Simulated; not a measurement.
# States layer by layer in honeycomb SiS under blue phosphorene

The density of states of honeycomb SiS under blue phosphorene, projected onto the atoms of each layer (PBEsol-D3(BJ), 48 × 48 k-points in the plane). Symbols along the top name the layers, the dashed line is the Fermi level. The brightest or darkest 1 % of values share one colour.

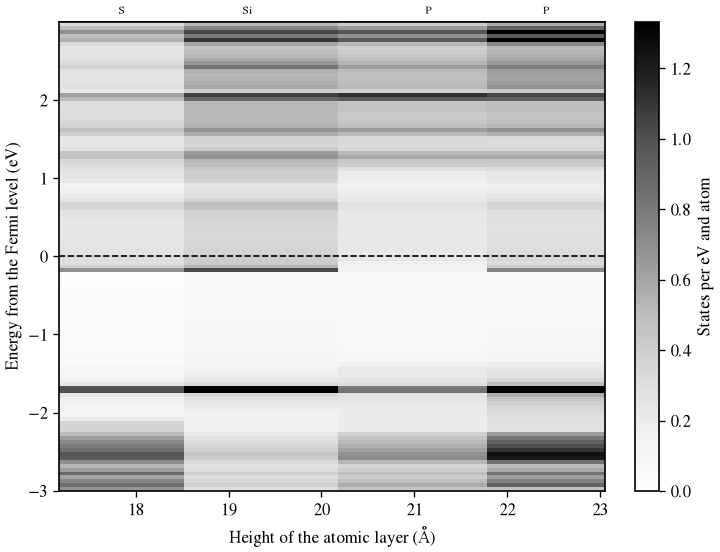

Within 1 eV of the Fermi level the Si layer at 19.2 Å has the most states, 0.26 per eV and atom, and the P layer at 21.2 Å the fewest, 0.15. Both sheets share one cell in the plane, so at least one of them is strained.

Unless a measurement is named, the values are calculated.

The run (SCF, bands and DOS, PBEsol-D3(BJ), SiP2S, 4 atoms, k-mesh 48×48×1, cutoff 420 eV) took 43 s on 4 threads of Arm Neoverse V2, shared host.
